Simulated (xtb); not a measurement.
**triplet C2H7BO2, step by step**

Wanted: a structure relaxation (triplet C2H7BO2, GFN2-xTB), then the harmonic vibrations (triplet C2H7BO2, GFN2-xTB) of C2H7BO2. 

The calculation is run with xtb 6.7.1.

8 further runs of the same task are left out: 4 that didn't finish, 4 set aside as unsound or not needed.

### 1 Starting point

C2H7BO2 has 12 atoms, charge 0, and is taken as a triplet. As SMILES of the parent species, `CCOBO`. The shape comes from a force field and isn't a relaxed structure. This is one conformer, not always the lowest. That shape belongs to the parent species and isn't relaxed for this state. The run starts from this shape.

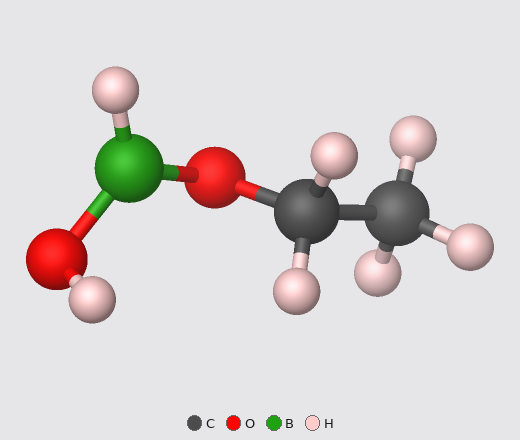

Viewed from a chosen angle; carbon dark grey, oxygen red, boron green, hydrogen pink.

### 2 A structure relaxation at GFN2-xTB (GBSA thf) (run 1)

Input file mol.xyz:

```xyz
12

C     -0.74350000     0.52540000     1.62700000
C      0.10380000     0.27090000     0.42360000
O     -0.42760000    -0.84860000    -0.27600000
B      0.55860000    -1.12540000    -1.41220000
O      0.19590000    -0.56350000    -2.73490000
H     -0.40770000     1.47060000     2.16460000
H     -1.79830000     0.78600000     1.27150000
H     -0.77330000    -0.28440000     2.29660000
H      1.14050000     0.10020000     0.85490000
H      0.11710000     1.17830000    -0.20760000
H      1.39290000    -1.86800000    -1.25850000
H      0.71860000     0.30330000    -2.71500000
```

Command:

```
xtb mol.xyz -c 0 -u 2 --gbsa thf -o tight --gfn 2 > out.txt 2> xtb.err
```

Standard output:

```text
* xtb version 6.7.1
   ID    Z sym.   atoms
    1    6 C      1, 2
    2    8 O      3, 5
    3    5 B      4
    4    1 H      6-12

           -------------------------------------------------
          |                Calculation Setup                |
           -------------------------------------------------

          program call               : xtb mol.xyz -c 0 -u 2 --gbsa thf -o tight --gfn 2
          coordinate file            : mol.xyz
          omp threads                :                     1

           -------------------------------------------------
          |                 G F N 2 - x T B                 |
           -------------------------------------------------

      * Hamiltonian:
        H0-scaling (s, p, d)           1.850000    2.230000    2.230000
        zeta-weighting                 0.500000
      * Dispersion:
        s8                             2.700000
        a1                             0.520000
        a2                             5.000000
        s9                             5.000000
      * Repulsion:
        kExp                           1.500000    1.000000
        rExp                           1.000000
      * Coulomb:
        alpha                          2.000000
        third order                    shell-resolved
        anisotropic                    true
        a3                             3.000000
        a5                             4.000000
        cn-shift                       1.200000
        cn-exp                         4.000000
        max-rad                        5.000000

      * Solvation model:               GBSA
        Solvent                        thf
        Parameter file                 internal GFN2-xTB/GBSA
        Dielectric constant                7.6000E+00
        Reference state                gsolv [1 M gas/solution]
        Free energy shift                  3.3994E-03 Eh       2.1331E+00 kcal/mol
        Temperature                        2.9815E+02 K
        Density                            8.8300E-01 kg/L
        Solvent mass                       7.2106E+01 g/mol
        Interaction kernel             Still
        Born radius scaling (c1)           1.5128E+00
        Born radii integrator          GBOBC
        Born offset                        6.0704E-04 a0       1.1471E-03 AA
        H-bond correction              true
        Ion screening                  false
        Surface tension                    1.0000E-05 Eh       1.5569E+01 dyn/cm
        Grid points                               230 per atom

          ...................................................
          :                      SETUP                      :
          :.................................................:
          :  # basis functions                  27          :
          :  # atomic orbitals                  27          :
          :  # shells                           17          :
          :  # electrons                        30          :
          :  max. iterations                   250          :
          :  Hamiltonian                  GFN2-xTB          :
          :  restarted?                      false          :
          :  GBSA solvation                   true          :
          :  PC potential                    false          :
          :  electronic temp.          300.0000000     K    :
          :  accuracy                    1.0000000          :
          :  -> integral cutoff          0.2500000E+02      :
          :  -> integral neglect         0.1000000E-07      :
          :  -> SCF convergence          0.1000000E-05 Eh   :
          :  -> wf. convergence          0.1000000E-03 e    :
          :  Broyden damping             0.4000000          :
          :  net charge                          0          :
          :  unpaired electrons                  2          :
          ...................................................

 iter      E             dE          RMSdq      gap      omega  full diag
   1    -17.0905185 -0.170905E+02  0.703E+00    6.10       0.0  T
   2    -17.1328157 -0.422972E-01  0.413E+00    5.78       1.0  T
   3    -17.1136054  0.192104E-01  0.312E+00    6.58       1.0  T
[... 11 lines of this table left out ...]
  15    -17.1815539  0.315339E-10  0.772E-05    5.93     374.0  T

   *** convergence criteria satisfied after 15 iterations ***

         #    Occupation            Energy/Eh            Energy/eV
      -------------------------------------------------------------
         1        2.0000           -0.6754747             -18.3806
       ...           ...                  ...                  ...
        10        2.0000           -0.4710148             -12.8170
        11        2.0000           -0.4595632             -12.5054
        12        2.0000           -0.4494287             -12.2296
[... 8 lines of this table left out ...]
        21                          0.1561122               4.2480
       ...                                ...                  ...
        27                          0.5047472              13.7349
      -------------------------------------------------------------
                  HL-Gap            0.2178578 Eh            5.9282 eV
             Fermi-level           -0.2353504 Eh           -6.4042 eV

 transition dipole moment (au) for excitation:          15          16
     X       Y       Z
  -0.0855  -0.1442   0.0427  total (au/Debye):    0.173   0.440
 dE (eV)             :    5.911
 oscillator strength :  0.61301E-02

[... 12 lines left out ...]
         :: total energy             -17.051367720460 Eh    ::
[... 38 lines left out ...]
          :   energy convergence         0.1000000E-05 Eh   :
          :   grad. convergence          0.8000000E-03 Eh/α :
[... 26 lines left out ...]
 * total energy  :   -17.0513677 Eh     change       -0.4408918E-10 Eh
[... 16 lines left out ...]
 * total energy  :   -17.0714634 Eh     change       -0.2009567E-01 Eh
[... 16 lines left out ...]
 * total energy  :   -17.0814709 Eh     change       -0.1000749E-01 Eh
[... 16 lines left out ...]
 * total energy  :   -17.0721058 Eh     change        0.9365043E-02 Eh
[... 16 lines left out ...]
 * total energy  :   -17.0928788 Eh     change       -0.2077294E-01 Eh
[... 16 lines left out ...]
 * total energy  :   -17.0957709 Eh     change       -0.2892162E-02 Eh
[... 16 lines left out ...]
 * total energy  :   -17.0986534 Eh     change       -0.2882427E-02 Eh
[... 18 lines left out ...]
 * total energy  :   -17.0995779 Eh     change       -0.9245153E-03 Eh
[... 16 lines left out ...]
 * total energy  :   -17.1000507 Eh     change       -0.4727751E-03 Eh
[... 18 lines left out ...]
 * total energy  :   -17.1003032 Eh     change       -0.2525626E-03 Eh
[... 17 lines left out ...]
 * total energy  :   -17.1004006 Eh     change       -0.9739909E-04 Eh
[... 17 lines left out ...]
 * total energy  :   -17.1004744 Eh     change       -0.7375398E-04 Eh
[... 17 lines left out ...]
 * total energy  :   -17.1005278 Eh     change       -0.5346554E-04 Eh
[... 17 lines left out ...]
 * total energy  :   -17.1005506 Eh     change       -0.2278252E-04 Eh
[... 16 lines left out ...]
 * total energy  :   -17.1005597 Eh     change       -0.9096744E-05 Eh
[... 16 lines left out ...]
 * total energy  :   -17.1005634 Eh     change       -0.3689738E-05 Eh
[... 16 lines left out ...]
 * total energy  :   -17.1005649 Eh     change       -0.1505412E-05 Eh
[... 16 lines left out ...]
 * total energy  :   -17.1005667 Eh     change       -0.1806235E-05 Eh
[... 16 lines left out ...]
 * total energy  :   -17.1005676 Eh     change       -0.8554424E-06 Eh
[... 4 lines left out ...]
   *** GEOMETRY OPTIMIZATION CONVERGED AFTER 19 ITERATIONS ***
[... 2 lines left out ...]
 total energy gain   :        -0.0491999 Eh      -30.8734 kcal/mol
[... 15 lines left out ...]
 final structure:
[... 37 lines left out ...]
          |                Final Singlepoint                |
[... 18 lines left out ...]
          :  -> SCF convergence          0.1000000E-05 Eh   :
          :  -> wf. convergence          0.1000000E-03 e    :
[... 10 lines left out ...]
   *** convergence criteria satisfied after 3 iterations ***
[... 16 lines left out ...]
 transition dipole moment (au) for excitation:          15          16
[... 14 lines left out ...]
         :::::::::::::::::::::::::::::::::::::::::::::::::::::
         ::                     SUMMARY                     ::
         :::::::::::::::::::::::::::::::::::::::::::::::::::::
         :: total energy             -17.100567571397 Eh    ::
         :: w/o Gsasa/hb/shift       -17.091504485853 Eh    ::
         :: gradient norm              0.000402179449 Eh/a0 ::
         :: HOMO-LUMO gap              8.082375393426 eV    ::
         ::.................................................::
         :: SCC energy               -17.239547046584 Eh    ::
         :: -> isotropic ES            0.072595246913 Eh    ::
         :: -> anisotropic ES          0.003593553756 Eh    ::
         :: -> anisotropic XC          0.002670814671 Eh    ::
         :: -> dispersion             -0.004891617159 Eh    ::
         :: -> Gsolv                  -0.011544298305 Eh    ::
         ::    -> Gelec               -0.002481212761 Eh    ::
         ::    -> Gsasa               -0.007986675094 Eh    ::
         ::    -> Ghb                 -0.004475775509 Eh    ::
         ::    -> Gshift               0.003399365057 Eh    ::
         :: repulsion energy           0.138979475187 Eh    ::
         :: add. restraining           0.000000000000 Eh    ::
         :: total charge              -0.000000000000 e     ::
         :::::::::::::::::::::::::::::::::::::::::::::::::::::

           -------------------------------------------------
          |                Property Printout                |
           -------------------------------------------------

    * Orbital Energies and Occupations

         #    Occupation            Energy/Eh            Energy/eV
      -------------------------------------------------------------
         1        2.0000           -0.6780716             -18.4513
       ...           ...                  ...                  ...
         4        2.0000           -0.5833171             -15.8729
         5        2.0000           -0.5583934             -15.1947
         6        2.0000           -0.5485665             -14.9273
[... 20 lines of this table left out ...]
        27                          0.4227378              11.5033
      -------------------------------------------------------------
                  HL-Gap            0.2970218 Eh            8.0824 eV
             Fermi-level           -0.2408535 Eh           -6.5540 eV

     #   Z          covCN         q      C6AA      α(0)
     1   6          3.750    -0.124    22.938     6.830
     2   6          3.675     0.082    19.429     6.316
     3   8          1.633    -0.343    19.785     6.004
[... 8 lines of this table left out ...]
    12   1          0.805     0.327     0.645     1.261

 Mol. C6AA /au·bohr⁶  :       1076.898785
 Mol. C8AA /au·bohr⁸  :      23603.801057
 Mol. α(0) /au        :         49.420889

Wiberg/Mayer (AO) data.
largest (>0.10) Wiberg bond orders for each atom

 ---------------------------------------------------------------------------
     #   Z sym  total        # sym  WBO       # sym  WBO       # sym  WBO
 ---------------------------------------------------------------------------
     1   6      3.991 --     2      1.003     7      0.986     8      0.984
                             6      0.981
     2   6      3.956 --     1      1.003     3      0.971    10      0.963
                             9      0.948
     3   8      2.222 --     2      0.971     4      0.947    11      0.138
                             5      0.120
     4   5      2.625 --     5      0.992     3      0.947    11      0.570
     5   8      2.082 --     4      0.992    12      0.851     3      0.120
     6   1      0.997 --     1      0.981
[... 5 lines of this table left out ...]
    12   1      0.892 --     5      0.851
 ---------------------------------------------------------------------------

Topologies differ in total number of bonds
Writing topology from bond orders to xtbtopo.mol

molecular dipole:
                 x           y           z       tot (Debye)
 q only:        0.635       0.555       0.605
   full:        0.984       0.978       0.729       3.983
molecular quadrupole (traceless):
                xx          xy          yy          xz          yz          zz
 q only:        1.740      -0.683       1.245      -3.227      -1.261      -2.986
  q+dip:        4.506      -1.651      -0.096      -3.723      -4.343      -4.410
   full:        4.034      -1.564       0.299      -4.026      -3.935      -4.333

           -------------------------------------------------
          |                Geometry Summary                 |
           -------------------------------------------------

      molecular mass/u    :       73.8868949
   center of mass at/Å    :       -0.0759614      -0.3315970      -0.4822103
  moments of inertia/u·Å² :        0.3156708E+02   0.2094744E+03   0.2238013E+03
rotational constants/cm⁻¹ :        0.5340257E+00   0.8047585E-01   0.7532409E-01

 * 10 selected distances

     #   Z          #   Z                                           value/Å
     1   6          2   6                                         1.5255215 (max)
     2   6          3   8                                         1.4148705
     3   8          4   5                                         1.4365473
     4   5          5   8                                         1.4260632
     1   6          6   1                                         1.0871955
     1   6          7   1                                         1.0868350
     1   6          8   1                                         1.0869356
     2   6          9   1                                         1.1005217
     2   6         10   1                                         1.0994054
     5   8         12   1                                         0.9658151 (min)

 * 5 distinct bonds (by element types)

   Z      Z             #   av. dist./Å        max./Å        min./Å
   1 H    6 C           5     1.0921786     1.1005217     1.0868350
   6 C    6 C           1     1.5255215     1.5255215     1.5255215
   1 H    8 O           1     0.9658151     0.9658151     0.9658151
   5 B    8 O           2     1.4313053     1.4365473     1.4260632
   6 C    8 O           1     1.4148705     1.4148705     1.4148705

optimized geometry written to: xtbopt.xyz

           -------------------------------------------------
          | TOTAL ENERGY              -17.100567571397 Eh   |
          | GRADIENT NORM               0.000402179449 Eh/α |
          | HOMO-LUMO GAP               8.082375393426 eV   |
           -------------------------------------------------

------------------------------------------------------------------------
------------------------------------------------------------------------
 total:
 * wall-time:     0 d,  0 h,  0 min,  0.062 sec
 *  cpu-time:     0 d,  0 h,  0 min,  0.062 sec
 * ratio c/w:     1.000 speedup
 SCF:
 * wall-time:     0 d,  0 h,  0 min,  0.005 sec
 *  cpu-time:     0 d,  0 h,  0 min,  0.005 sec
 * ratio c/w:     1.000 speedup
 ANC optimizer:
 * wall-time:     0 d,  0 h,  0 min,  0.051 sec
 *  cpu-time:     0 d,  0 h,  0 min,  0.051 sec
 * ratio c/w:     1.000 speedup
```

Standard error:

```text
normal termination of xtb
```

Wall time 0.074 s (1 thread of Arm Neoverse V2, shared host).

Step by step:

```csv
step,energy from the first frame kept (eV)
0,0.0000
1,-0.5468
2,-0.8191
3,-0.5643
4,-1.1296
5,-1.2083
6,-1.2867
7,-1.3119
8,-1.3247
9,-1.3316
10,-1.3343
11,-1.3363
12,-1.3377
13,-1.3383
14,-1.3386
15,-1.3387
16,-1.3387
17,-1.3388
18,-1.3388
```

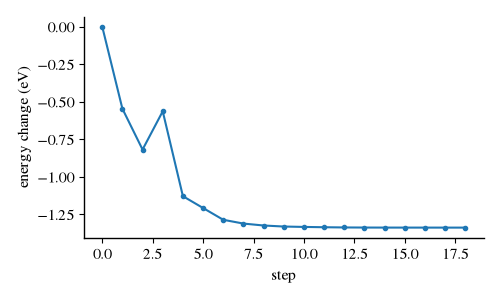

Energy along the run.

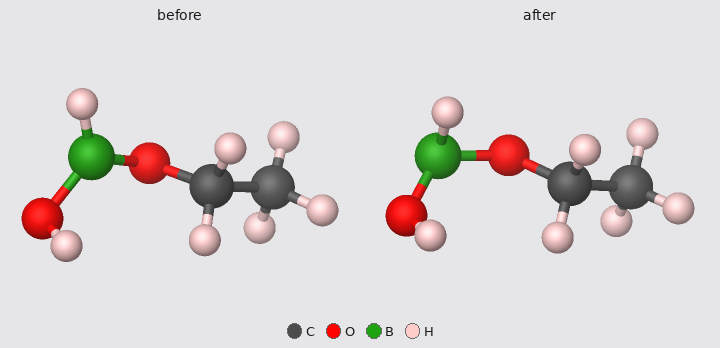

Before and after, at one scale.

After the run. Bond lengths: C1–C2 1.526 Å, C2–O3 1.415 Å, O3–B4 1.437 Å, B4–O5 1.426 Å, C1–H6 1.087 Å, C1–H7 1.087 Å, C1–H8 1.087 Å, C2–H9 1.101 Å, C2–H10 1.099 Å, B4–H11 1.273 Å, O5–H12 0.966 Å. Some angles: C1–C2–O3 109.1°, C2–O3–B4 124.4°, O3–B4–O5 124.5°, C1–C2–H9 109.4°, C1–C2–H10 110.4°, O3–C2–H9 109.9°, O3–C2–H10 109.8°, C2–C1–H6 109.7°, C2–C1–H7 109.8°, C2–C1–H8 110.0°.

### 3 Multiplicity 3: vibrational wavenumbers at GFN2-xTB (GBSA thf, symmetry threshold 0.01) (run 2)

Input file detailed.inp:

```
$symmetry
   desy=0.01
$hess
   step=0.002
$end
```

Input file geom.xyz:

```xyz
12

C     -0.76274     0.56198     1.61975
C      0.13378     0.28326     0.41734
O     -0.31129    -0.89431    -0.22849
B      0.14197    -1.33439    -1.51866
O      0.30051    -0.48406    -2.65244
H     -0.42230     1.45890     2.13126
H     -1.78886     0.70215     1.29015
H     -0.73284    -0.27836     2.30849
H      1.17217     0.15335     0.75794
H      0.10592     1.12776    -0.28604
H      1.34588    -1.62523    -1.22585
H      0.89480     0.27376    -2.57945
```

Command:

```
xtb geom.xyz --gbsa thf --gfn 2 --input detailed.inp --hess -u 2 -P 1 > run.log 2> xtb.err
```

Standard output, shortened:

```text
* xtb version 6.7.1
[...]
      * Solvation model:               GBSA
        Solvent                        thf
[...]
        Solvent mass                       7.2106E+01 g/mol
[...]
          :  # basis functions                  27          :
[...]
          :  # electrons                        30          :
[...]
          :  Hamiltonian                  GFN2-xTB          :
[...]
          :  net charge                          0          :
          :  unpaired electrons                  2          :
[...]
   *** convergence criteria satisfied after 12 iterations ***
[...]
         ::                     SUMMARY                     ::
         :::::::::::::::::::::::::::::::::::::::::::::::::::::
         :: total energy             -17.100567568564 Eh    ::
         :: w/o Gsasa/hb/shift       -17.091504473336 Eh    ::
         :: gradient norm              0.000405110945 Eh/a0 ::
         :: HOMO-LUMO gap              8.082541453989 eV    ::
         ::.................................................::
         :: SCC energy               -17.239546633180 Eh    ::
         :: -> isotropic ES            0.072588536783 Eh    ::
         :: -> anisotropic ES          0.003593349732 Eh    ::
         :: -> anisotropic XC          0.002670868732 Eh    ::
         :: -> dispersion             -0.004891604093 Eh    ::
         :: -> Gsolv                  -0.011544334846 Eh    ::
         ::    -> Gelec               -0.002481239619 Eh    ::
         ::    -> Gsasa               -0.007986685401 Eh    ::
         ::    -> Ghb                 -0.004475774884 Eh    ::
         ::    -> Gshift               0.003399365057 Eh    ::
[...]
        16        1.0000           -0.2378240              -6.4715 (HOMO)
        17                          0.0591982               1.6109 (LUMO)
[...]
molecular dipole:
                 x           y           z       tot (Debye)
 q only:        0.635       0.555       0.605
   full:        0.984       0.978       0.729       3.983
molecular quadrupole (traceless):
[...]
          | TOTAL ENERGY              -17.100567569684 Eh   |
          | TOTAL ENTHALPY            -17.003821184514 Eh   |
          | TOTAL FREE ENERGY         -17.042204188556 Eh   |
          | GRADIENT NORM               0.000403963102 Eh/α |
[...]
```

Standard error:

```text
normal termination of xtb
```

It took 0.18 s on 1 thread of Arm Neoverse V2, shared host.

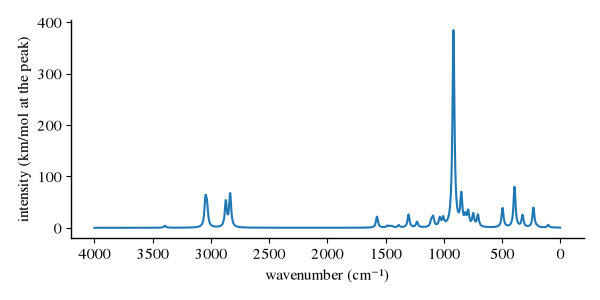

Harmonic infrared spectrum, unscaled, lines broadened by 10 cm⁻¹.

### 4 What came out

| quantity | value |
| --- | --- |
| run 1, GFN2-xTB: total energy at the end | -17.10057 Eh |
| run 1, GFN2-xTB: dipole moment | 3.98 D |
| run 1, GFN2-xTB: HOMO energy (partly filled) | -6.47 eV |
| run 1, GFN2-xTB: LUMO energy | 1.61 eV |
| run 1, GFN2-xTB: dispersion energy | -12.84 kJ/mol |
| run 1, GFN2-xTB: solvent term in the energy | -30.3 kJ/mol |
| run 1, GFN2-xTB: mean polarisability (D4 model) | 49.4 bohr³ |
| multiplicity 3: total energy | -17.10057 Eh |
| multiplicity 3: dipole moment | 3.98 D |
| multiplicity 3: HOMO energy (partly filled) | -6.47 eV |
| multiplicity 3: LUMO energy | 1.61 eV |
| multiplicity 3: dispersion energy | -12.84 kJ/mol |
| multiplicity 3: solvent term in the energy | -30.3 kJ/mol |
| multiplicity 3: mean polarisability (D4 model) | 49.4 bohr³ |
| multiplicity 3: lowest harmonic wavenumber | 41 cm⁻¹ |
| multiplicity 3: highest harmonic wavenumber | 3394 cm⁻¹ |
| multiplicity 3: zero-point energy | 232.9 kJ/mol |

In words: The optimisation (run 1, GFN2-xTB) took 19 steps and changed the energy by -1.339 eV. Mulliken charges (run 1, GFN2-xTB) run from -0.52 on O5 to +0.33 on H12. All 30 modes (multiplicity 3) are real, so the shape is a minimum at this level.
